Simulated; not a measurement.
# CH₅Al₂F (SMILES [F][AlH][CH2][AlH2]): what the fields show

```xyz
9

C    -0.6732   -0.0568    0.3810
Al   -2.4907   -0.6156    0.6950
Al    0.3330   -0.9248   -1.0361
F    -3.6941   -0.0068   -0.2929
H    -2.9618   -1.6403    1.8026
H    -0.7015    1.0286    0.1645
H    -0.1386   -0.2302    1.3358
H     1.0065   -2.3399   -0.7573
H     0.4511   -0.2469   -2.4688
```

Geometry: r2SCAN-D4/def2-SVP.

The calculation used isolated molecule in a Gaussian basis; Kohn-Sham density functional theory, functional PBE0.

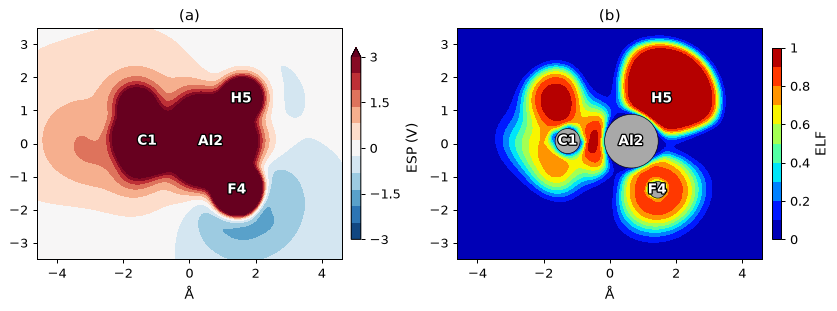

Figure 1. (a) molecular electrostatic potential; (b) ELF on the plane of atoms C1, Al2 and F4. Grey discs cover the atomic cores in the ELF map.

Q: Describe what can be read from this map.

A:
- The plane passes through C, Al, F and H nuclei.
- Al–F (1.67 Å): the ELF peaks at about 0.85 in the valence shell of F, 0.5 Å from its nucleus, and is about 0.35 at the midpoint.
- C–Al (1.93 Å): the ELF peaks at about 0.95 in the valence shell of C, 0.7 Å from its nucleus, and is about 0.80 at the midpoint.
- Al–H (1.58 Å): the ELF climbs to about 1 towards the hydrogen.
- The ELF also peaks beside F4, away from the bonds: lone-pair regions.
- In this plane, outside the dense part of the molecule, the potential is most negative (−1.6 V) near F4.

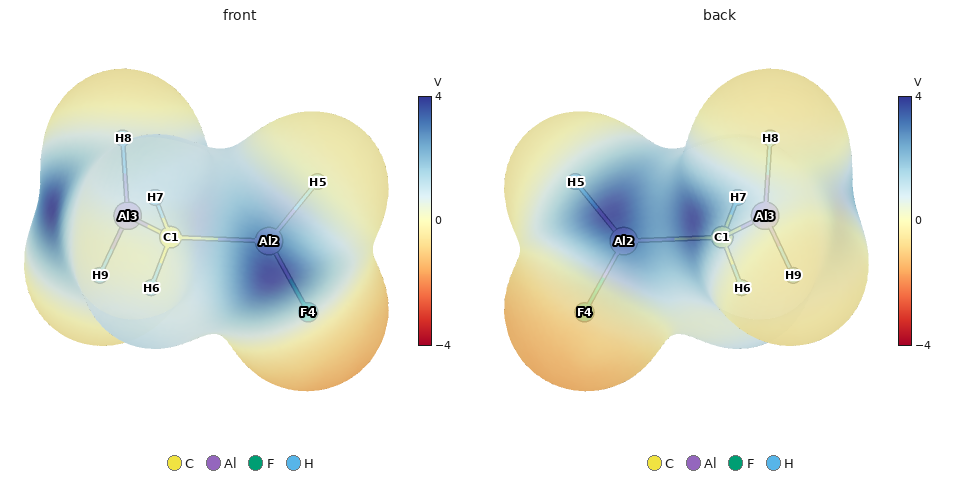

Figure 2. The molecular electrostatic potential painted on the density surface at 0.002 e/bohr³, seen from the front and from behind; red is negative and blue positive.

Q: Where is the surface potential most negative and most positive?

A: The most negative region (about −1.4 V) lies over F4, the most positive (about +3.9 V) over Al2 and Al3.

Q: What dipole moment does the calculation give?

A: Its dipole moment is 2.10 D.

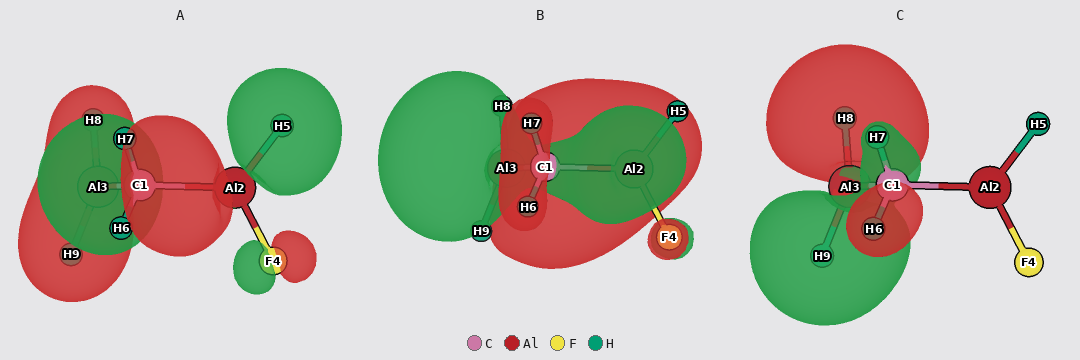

Figure 3. Three frontier orbitals at ±0.06 Å⁻³ᐟ² (green and red are the two phases), in no order.

Q: Which picture is the HOMO−1, the HOMO and the LUMO?

A: C is the HOMO−1 (−8.48 eV). It lies mainly on Al3 (about 35 %), H8 (about 35 %) and H9 (about 25 %). A is the HOMO (−8.09 eV). Its weight (Hirshfeld) is mainly on C1 (about 40 %), Al2 (about 15 %), Al3 (about 15 %), H5 (about 10 %) and H9 (about 5 %). B is the LUMO (−1.68 eV). Its weight (Hirshfeld) is mainly on Al3 (about 55 %), Al2 (about 20 %) and C1 (about 5 %).

Q: What is the HOMO–LUMO gap?

A: 6.41 eV between the orbital energies.

Run time: the run behind this (9 atoms in its input) took 12 s of wall time on one thread of Arm Neoverse V1. The command was `dft run input.yaml --threads 1 --pin off --max-ram 2610MiB --events-out events.jsonl --progress --plain --runs-dir runs`. The host was shared, so the time is rough. The program was a development build.
